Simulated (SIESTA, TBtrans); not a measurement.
**Green-function transport: 17 atomic layers of AlAs(001), As-terminated, between Pd(100) leads (relaxed at zero bias, lead layers held)**

Aim: how much does the transmission of 17 atomic layers of AlAs(001), As-terminated, between Pd(100) leads (relaxed at zero bias, lead layers held) hang on the level of theory, and what does each level cost? The current runs along the third cell vector; the first and last atoms are layers of the leads.

Main program and level: SIESTA 5.4.2 and TBtrans 5.4.2; PBE, numerical atomic orbitals (DZP), PseudoDojo norm-conserving files converted to PSML; other levels are named step by step, in the first sound run; inputs show where later runs differ.

In doubt: a PseudoDojo file used here is known to give poor structures and forces, which bears on pressures, cells, forces and phonons.

**1. The structure**

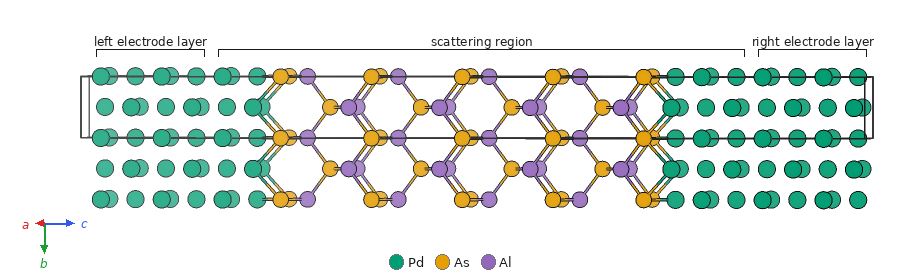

The starting structure, seen from the side, with the c axis across the page (palladium teal, arsenic orange, aluminium purple). 1×2×1 cells are drawn. Some periodic images of atoms are drawn too.

The cell holds 43 atoms: 26 Pd, 9 As and 8 Al. Cell: a = 3.940 Å, b = 3.940 Å, c = 50.704 Å, α = 90.0°, β = 90.0°, γ = 90.0°. Regions: left electrode layer, 8 atoms (8 Pd); scattering region, 27 atoms (10 Pd, 9 As and 8 Al); right electrode layer, 8 atoms (8 Pd). The structure's axis is c.

**2. Relaxation with the leads held**

Contact distances set the coupling to the leads, so they are relaxed before any transport step; the lead layers are held so that they stay copies of the electrode cell.

Input file RELAX.fdf:

```
SystemLabel RELAX
NumberOfAtoms 43
NumberOfSpecies 3
%block ChemicalSpeciesLabel
  1 46 Pd
  2 33 As
  3 13 Al
%endblock ChemicalSpeciesLabel
LatticeConstant 1.0 Ang
%block LatticeVectors
  3.940000 0.000000 0.000000
  0.000000 3.940000 0.000000
  0.000000 0.000000 50.703540
%endblock LatticeVectors
AtomicCoordinatesFormat Ang
%block AtomicCoordinatesAndAtomicSpecies
  0.000000 0.000000 0.985000 1
  1.970000 1.970000 0.985000 1
  1.970000 0.000000 2.955000 1
  0.000000 1.970000 2.955000 1
  0.000000 0.000000 4.925000 1
  1.970000 1.970000 4.925000 1
  1.970000 0.000000 6.895000 1
  0.000000 1.970000 6.895000 1
  0.000000 0.000000 8.865000 1
  1.970000 1.970000 8.865000 1
  1.970000 0.000000 10.835000 1
  0.000000 1.970000 10.835000 1
  0.000000 0.000000 12.622372 2
  1.970000 0.000000 14.090422 3
  1.970000 1.970000 15.558472 2
  0.000000 1.970000 17.026521 3
  0.000000 0.000000 18.494571 2
  1.970000 0.000000 19.962621 3
  1.970000 1.970000 21.430670 2
  0.000000 1.970000 22.898720 3
  0.000000 0.000000 24.366770 2
  1.970000 0.000000 25.834819 3
  1.970000 1.970000 27.302869 2
  0.000000 1.970000 28.770919 3
  0.000000 0.000000 30.238968 2
  1.970000 0.000000 31.707018 3
  1.970000 1.970000 33.175068 2
  0.000000 1.970000 34.643118 3
  0.000000 0.000000 36.111167 2
  1.970000 0.000000 37.898540 1
  0.000000 1.970000 37.898540 1
  0.000000 0.000000 39.868540 1
  1.970000 1.970000 39.868540 1
  1.970000 0.000000 41.838540 1
  0.000000 1.970000 41.838540 1
  0.000000 0.000000 43.808540 1
  1.970000 1.970000 43.808540 1
  1.970000 0.000000 45.778540 1
  0.000000 1.970000 45.778540 1
  0.000000 0.000000 47.748540 1
  1.970000 1.970000 47.748540 1
  1.970000 0.000000 49.718540 1
  0.000000 1.970000 49.718540 1
%endblock AtomicCoordinatesAndAtomicSpecies
XC.Functional GGA
XC.Authors PBE
PAO.BasisSize DZP
PAO.EnergyShift 0.01 Ry
PAO.SplitNorm 0.15
Mesh.Cutoff 200 Ry
ElectronicTemperature 1200 K
Spin non-polarized
MaxSCFIterations 70
SCF.MustConverge true
SCF.DM.Tolerance 0.001
SCF.H.Tolerance 0.01 eV
SCF.Mixer.Method Pulay
SCF.Mixer.Weight 0.06
SCF.Mixer.History 8
WriteMullikenPop 1
%block kgrid.MonkhorstPack
  4 0 0 0.0
  0 4 0 0.0
  0 0 1 0.0
%endblock kgrid.MonkhorstPack
Diag.ParallelOverK true
MD.TypeOfRun Broyden
MD.Steps 14
MD.MaxForceTol 0.1 eV/Ang
MD.MaxDispl 0.15 Ang
Geometry.Must.Converge false
WriteForces true
WriteMDXmol true
%block Geometry.Constraints
  atom [1 -- 8]
  atom [36 -- 43]
%endblock Geometry.Constraints
```

Started as:

```
> OMP_NUM_THREADS=1 mpirun -n 4 siesta RELAX.fdf > relax.out
```

What it wrote:

```text
[set-up: chosen lines alone; mixer, timer, moment and ruler lines and repeats of a warning are left out throughout]
                           *  WELCOME TO SIESTA  *
reinit: Reading from file RELAX.fdf
reinit: System Label: RELAX
Semicore shell(s) with  8 electrons included in the valence for Pd
Semicore shell(s) with 10 electrons included in the valence for As
%block PAO.Basis                 # Define Basis set
# WARNING: This information might be incomplete!
Pd                    5                    # Species label, number of l-shells
 n=4   0   1                         # n, l, Nzeta
   2.568
   1.000
 n=5   0   2                         # n, l, Nzeta
   7.504      5.540
   1.000      1.000
 n=4   1   1                         # n, l, Nzeta
   2.914
   1.000
 n=5   1   1                         # n, l, Nzeta
   7.504
   1.000
 n=4   2   2                         # n, l, Nzeta
   4.908      3.224
   1.000      1.000
As                    4                    # Species label, number of l-shells
 n=4   0   2                         # n, l, Nzeta
   4.878      3.442
   1.000      1.000
 n=4   1   2                         # n, l, Nzeta
   6.330      4.543
   1.000      1.000
 n=3   2   1                         # n, l, Nzeta
   2.547
   1.000
 n=4   2   1                         # n, l, Nzeta
   6.330
   1.000
Al                    2                    # Species label, number of l-shells
 n=3   0   2                         # n, l, Nzeta
   6.130      4.449
   1.000      1.000
 n=3   1   2 P   1                   # n, l, Nzeta, Polarization, NzetaPol
   7.969      5.883
   1.000      1.000
%endblock PAO.Basis
siesta: System type = bulk
initatomlists: Number of atoms, orbitals, and projectors:     43   760   774
redata: Spin configuration                          = none
redata: Mesh Cutoff                                 =   200.0000 Ry
redata: Max. number of SCF Iter                     =       70
Total number of electrons:   627.000000
siesta: k-grid: Number of k-points = 11
  [ 1 -- 8 ]
  [ 36 -- 43 ]
                        Begin Broyden opt. move =      0
Attempting to read DM from file... Failed...
InitMesh: MESH = 36 x 36 x 432 = 559872
InitMesh: Mesh cutoff (required, used) =   200.000   200.629 Ry
[...]
iscf     Eharris(eV)        E_KS(eV)     FreeEng(eV)     dDmax    Ef(eV) dHmax(eV)
   scf:    1  -122009.149601  -122242.008193  -122243.605305  1.333918 -4.759641 59.446240
   scf:    2   -52755.772968   -99806.620184   -99808.033683  0.731459 -2.757333**********
   scf:    3  -121487.838945  -122242.815512  -122244.449234  0.732290 -4.651238 39.443275
   scf:    4  -122044.773158  -122241.720185  -122243.375016  0.149657 -4.727224 59.588703
   scf:    5  -122241.927811  -122291.975060  -122293.644081  0.070704 -4.724468 29.748528
   scf:    6  -122260.515422  -122285.341769  -122287.008807  0.021062 -4.724964 38.440655
   scf:    7  -122306.677568  -122302.947873  -122304.610543  0.035976 -4.733462 12.448819
   scf:    8  -122306.535373  -122305.072786  -122306.733196  0.027260 -4.743439  8.877985
   scf:    9  -122304.905830  -122305.377558  -122307.034092  0.013695 -4.748969  8.148253
   scf:   10  -122308.218137  -122307.163715  -122308.802099  0.042362 -4.777552  4.545039
   scf:   11  -122307.537256  -122307.535395  -122309.157107  0.041274 -4.803662  1.399246
   scf:   12  -122307.081181  -122307.383238  -122308.993705  0.022017 -4.803881  1.814900
[... 82 or more further cycles, with the geometry moves between them ...]
   scf:    2   -82076.974193  -108913.798976  -108914.694822  0.523070 -4.467826874.298096
   scf:    3  -122076.117444  -122301.084449  -122302.659652  0.525198 -4.659241 20.866159
   scf:    4  -122291.264456  -122304.930538  -122306.513543  0.030327 -4.628999 14.848222
   scf:    5  -122306.904363  -122306.650950  -122308.232992  0.008961 -4.633743  9.646272
   scf:    6  -122306.603214  -122307.579929  -122309.159679  0.008785 -4.644346  4.690140
   scf:    7  -122308.041120  -122307.866748  -122309.446242  0.001963 -4.649651  2.033501
   scf:    8  -122307.906623  -122307.893239  -122309.473371  0.001182 -4.650831  1.802408
   scf:    9  -122307.951137  -122307.926919  -122309.506517  0.000821 -4.655026  1.170496
   scf:   10  -122307.956911  -122307.946205  -122309.525875  0.000593 -4.657458  0.435534
   scf:   11  -122307.949373  -122307.949693  -122309.529592  0.000416 -4.659290  0.070656
   scf:   12  -122307.949710  -122307.949737  -122309.529693  0.000209 -4.659728  0.021401
   scf:   13  -122307.949505  -122307.949624  -122309.529714  0.000143 -4.659748  0.008972
SCF Convergence by DM+H criterion
max |DM_out - DM_in|         :     0.0001433808
max |H_out - H_in|      (eV) :     0.0089715229
SCF cycle converged after 13 iterations
[...]
siesta: E_KS(eV) =          -122307.9496
[...]
Max    0.076252    constrained
[...]
outcoor: Relaxed atomic coordinates (Ang):
[...]
siesta: Final energy (eV):
siesta:  Band Struct. =  -19280.241032
siesta:       Kinetic =   50992.848840
siesta:       Hartree =  612296.817876
siesta:         Edftu =       0.000000
siesta:       Eso     =       0.000000
siesta:    Ext. field =       0.000000
siesta:         Exch. =  -19843.557345
siesta:         Corr. =   -1176.723269
siesta:     Bulk bias =       0.000000
siesta:   Exch.-corr. =  -21020.280614
siesta:  Ion-electron =-1278324.405157
siesta:       Ion-ion =  513747.069431
siesta:       Ekinion =       0.000000
siesta: D3 dispersion =       0.000000
siesta:         Total = -122307.949624
siesta:         Fermi =      -4.659748
[...]
WARNING: BASIS_ENTHALPY and BASIS_HARRIS_ENTHALPY files are deprecated. They will be removed in future releases.
[...]
Job completed
Job completed
```

The job ended after 10 min (4 MPI ranks of Arm Neoverse V2, shared host; peak memory 1.6 GiB).

Step by step:

| step | energy less that of the first step (eV) |
| --- | --- |
| 1 | 0.0000 |
| 2 | -0.1067 |
| 3 | -0.2851 |
| 4 | -0.2966 |

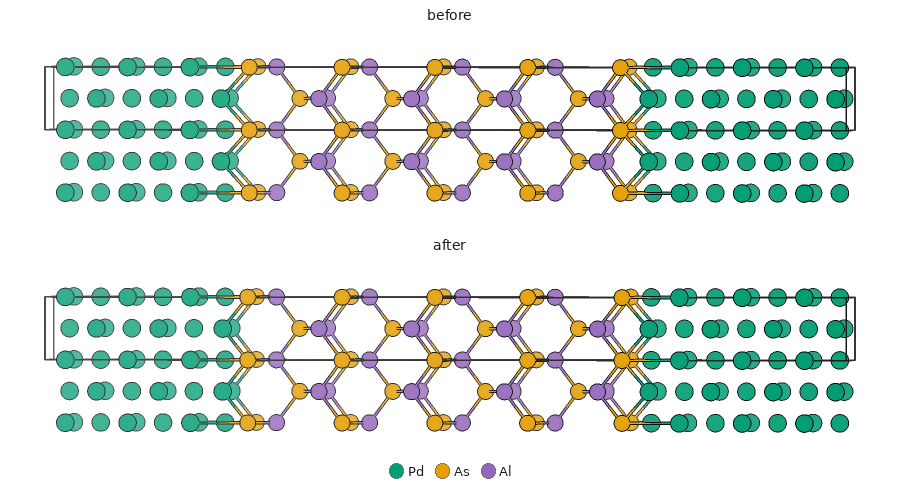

The structure before and after the relaxation, drawn at the same scale.

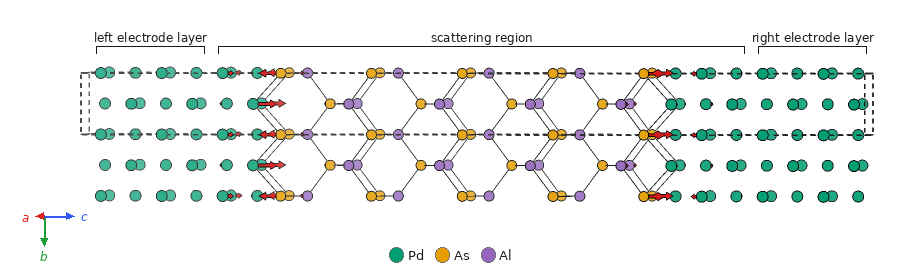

Displacements in the relaxation, exaggerated; the longest in the cell stands for 0.11 Å. 1×2×1 cells are drawn. Some periodic images of atoms are drawn too.

The atoms that moved most (Å):

| atom | dx | dy | dz | length |
| --- | --- | --- | --- | --- |
| Pd12 | 0.000 | 0.000 | 0.110 | 0.110 |
| Pd30 | 0.000 | 0.000 | -0.110 | 0.110 |
| As13 | 0.000 | 0.000 | -0.099 | 0.099 |
| As29 | 0.000 | 0.000 | 0.095 | 0.095 |
| Pd9 | 0.000 | 0.000 | 0.037 | 0.037 |
| Pd32 | 0.000 | 0.000 | -0.035 | 0.035 |
| Al14 | 0.000 | 0.000 | -0.018 | 0.018 |
| Al28 | 0.000 | 0.000 | 0.017 | 0.017 |

This step gave:

- free energy: -122309.5297 eV
- Fermi energy: -4.660 eV
- orbitals: 760
- largest force component on a free atom: 0.07625 eV/Å
- geometry steps: 5

The path lists 4 of the run's 5 geometries; the energy of the last one is missing from the table. From the first geometry to the last the energy changes by -0.304 eV.

**3. Bulk run of the lead**

This step: PBE, numerical atomic orbitals (DZP), PseudoDojo norm-conserving files converted to PSML; periodic bulk run (SIESTA 5.4.2).

System of this step: principal layer of the lead. The cell holds 8 atoms: 8 Pd. Its edges and angles: a = 3.940 Å, b = 3.940 Å, c = 7.880 Å, α = 90.0°, β = 90.0°, γ = 90.0°. The structure's axis is c.

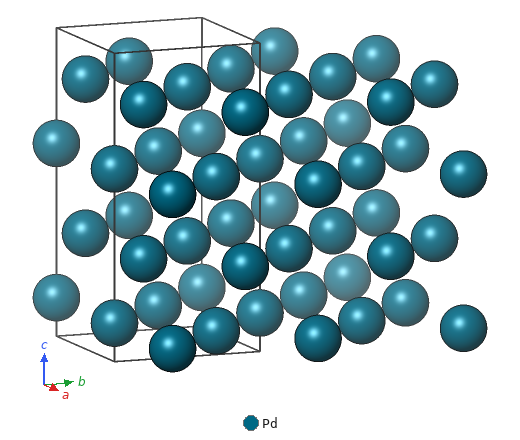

The cell of this step (palladium blue). 2×2×1 cells are drawn. Some periodic images of atoms are drawn too.

The half-infinite leads enter through self-energies, which come from the Hamiltonian of one bulk principal layer. This run also gives the lead's Fermi level, to which the junction is matched.

Input file ELEC.fdf:

```
SystemLabel ELEC
NumberOfAtoms 8
NumberOfSpecies 3
%block ChemicalSpeciesLabel
  1 46 Pd
  2 33 As
  3 13 Al
%endblock ChemicalSpeciesLabel
LatticeConstant 1.0 Ang
%block LatticeVectors
  3.940000 0.000000 0.000000
  0.000000 3.940000 0.000000
  0.000000 0.000000 7.880000
%endblock LatticeVectors
AtomicCoordinatesFormat Ang
%block AtomicCoordinatesAndAtomicSpecies
  0.000000 0.000000 0.985000 1
  1.970000 1.970000 0.985000 1
  1.970000 0.000000 2.955000 1
  0.000000 1.970000 2.955000 1
  0.000000 0.000000 4.925000 1
  1.970000 1.970000 4.925000 1
  1.970000 0.000000 6.895000 1
  0.000000 1.970000 6.895000 1
%endblock AtomicCoordinatesAndAtomicSpecies
XC.Functional GGA
XC.Authors PBE
PAO.BasisSize DZP
PAO.EnergyShift 0.01 Ry
PAO.SplitNorm 0.15
Mesh.Cutoff 300 Ry
ElectronicTemperature 300 K
Spin non-polarized
MaxSCFIterations 200
SCF.MustConverge true
SCF.DM.Tolerance 0.0001
SCF.H.Tolerance 0.001 eV
SCF.Mixer.Method Pulay
SCF.Mixer.Weight 0.05
SCF.Mixer.History 10
WriteMullikenPop 1
%block kgrid.MonkhorstPack
  8 0 0 0.0
  0 8 0 0.0
  0 0 12 0.0
%endblock kgrid.MonkhorstPack
Diag.ParallelOverK true
TS.HS.Save true
TS.DE.Save true
```

Started as:

```
> OMP_NUM_THREADS=1 mpirun -n 4 siesta ELEC.fdf > periodic.lead.out
```

What it wrote:

```text
[set-up: chosen lines alone; mixer, timer, moment and ruler lines and repeats of a warning are left out throughout]
                           *  WELCOME TO SIESTA  *
reinit: Reading from file ELEC.fdf
reinit: System Label: ELEC
Semicore shell(s) with  8 electrons included in the valence for Pd
Semicore shell(s) with 10 electrons included in the valence for As
%block PAO.Basis                 # Define Basis set
# WARNING: This information might be incomplete!
Pd                    5                    # Species label, number of l-shells
 n=4   0   1                         # n, l, Nzeta
   2.568
   1.000
 n=5   0   2                         # n, l, Nzeta
   7.504      5.540
   1.000      1.000
 n=4   1   1                         # n, l, Nzeta
   2.914
   1.000
 n=5   1   1                         # n, l, Nzeta
   7.504
   1.000
 n=4   2   2                         # n, l, Nzeta
   4.908      3.224
   1.000      1.000
As                    4                    # Species label, number of l-shells
 n=4   0   2                         # n, l, Nzeta
   4.878      3.442
   1.000      1.000
 n=4   1   2                         # n, l, Nzeta
   6.330      4.543
   1.000      1.000
 n=3   2   1                         # n, l, Nzeta
   2.547
   1.000
 n=4   2   1                         # n, l, Nzeta
   6.330
   1.000
Al                    2                    # Species label, number of l-shells
 n=3   0   2                         # n, l, Nzeta
   6.130      4.449
   1.000      1.000
 n=3   1   2 P   1                   # n, l, Nzeta, Polarization, NzetaPol
   7.969      5.883
   1.000      1.000
%endblock PAO.Basis
siesta: System type = bulk
initatomlists: Number of atoms, orbitals, and projectors:      8   152   144
redata: Spin configuration                          = none
redata: Mesh Cutoff                                 =   300.0000 Ry
redata: Max. number of SCF Iter                     =      200
Total number of electrons:   144.000000
siesta: k-grid: Number of k-points = 424
Attempting to read DM from file... Failed...
InitMesh: MESH = 48 x 48 x 90 = 207360
InitMesh: Mesh cutoff (required, used) =   300.000   360.524 Ry
[...]
iscf     Eharris(eV)        E_KS(eV)     FreeEng(eV)     dDmax    Ef(eV) dHmax(eV)
   scf:    1   -29450.066745   -29485.292289   -29485.331885  0.466571 -4.824968  2.659064
   scf:    2   -29486.029108   -29485.668582   -29485.708199  0.018758 -4.911695  2.321378
   scf:    3   -29487.309479   -29486.851105   -29486.894308  0.125806 -5.512921  0.027051
   scf:    4   -29486.844147   -29486.848242   -29486.892102  0.005801 -5.543916  0.088212
   scf:    5   -29486.850481   -29486.850116   -29486.894755  0.006351 -5.534620  0.002425
   scf:    6   -29486.848281   -29486.849373   -29486.894194  0.002843 -5.549142  0.050518
   scf:    7   -29486.850560   -29486.850156   -29486.894755  0.002949 -5.534422  0.003205
   scf:    8   -29486.850127   -29486.850142   -29486.894756  0.000171 -5.535401  0.000379
mix: Pulay -- inversion failed, > SVD [rank/size] 4 / 7
   scf:    9   -29486.850152   -29486.850147   -29486.894757  0.000037 -5.535517  0.000171
SCF Convergence by DM+H criterion
max |DM_out - DM_in|         :     0.0000367670
max |H_out - H_in|      (eV) :     0.0001705809
SCF cycle converged after 9 iterations
[...]
siesta: E_KS(eV) =           -29486.8501
[...]
Max    0.006461    constrained
[...]
siesta: Final energy (eV):
siesta:  Band Struct. =   -4726.571936
siesta:       Kinetic =    9874.526635
siesta:       Hartree =    5747.681278
siesta:         Edftu =       0.000000
siesta:       Eso     =       0.000000
siesta:    Ext. field =       0.000000
siesta:         Exch. =   -4340.853594
siesta:         Corr. =    -261.008606
siesta:     Bulk bias =       0.000000
siesta:   Exch.-corr. =   -4601.862201
siesta:  Ion-electron =  -22291.705460
siesta:       Ion-ion =  -18215.490399
siesta:       Ekinion =       0.000000
siesta: D3 dispersion =       0.000000
siesta:         Total =  -29486.850147
siesta:         Fermi =      -5.535517
[...]
WARNING: BASIS_ENTHALPY and BASIS_HARRIS_ENTHALPY files are deprecated. They will be removed in future releases.
[...]
Mulliken Atomic Populations:
Atom #   charge [q] valence [e]  Species
     1     0.000000   18.000000  Pd
     2     0.000000   18.000000  Pd
     3     0.000000   18.000000  Pd
     4     0.000000   18.000000  Pd
     5    -0.000000   18.000000  Pd
     6    -0.000000   18.000000  Pd
     7    -0.000000   18.000000  Pd
     8    -0.000000   18.000000  Pd
--------------------
 Total    -0.000000
[...]
Job completed
Job completed
```

Run time: 25 s. Hardware: 4 MPI ranks; peak memory 0.89 GiB.

Numbers from this step:

```
free energy                                    : -29486.8948 eV
Fermi energy                                   : -5.536 eV
orbitals                                       : 152
largest coupling past the next principal layer : 0 eV
```

SIESTA lists orbital radii in bohr. The longest on the lead's atoms, 7.50 bohr, is 3.97 Å, so two such orbitals overlap up to 7.94 Å; the nearest atoms of layers two apart are 10.05 Å apart. The projectors of the pseudopotentials let the Hamiltonian reach a little farther than the overlap.

The open system couples each principal layer to its neighbours alone. The stored Hamiltonian has no element past the next layer.

(Continued in part 2 of 3.)

[Logs are printed without paths, hosts, clocks, repeated set-up lines and the standing remarks that a program may print on its own settings, such as how far it seeks lower states.]

[Hosts, paths, dates, database ids (printed as entryN), source tags and the programs' standing remarks are cut or masked in the printed files.]

[The hand estimate by Mott's formula is printed only where it lies within 25 % of the full integral.]
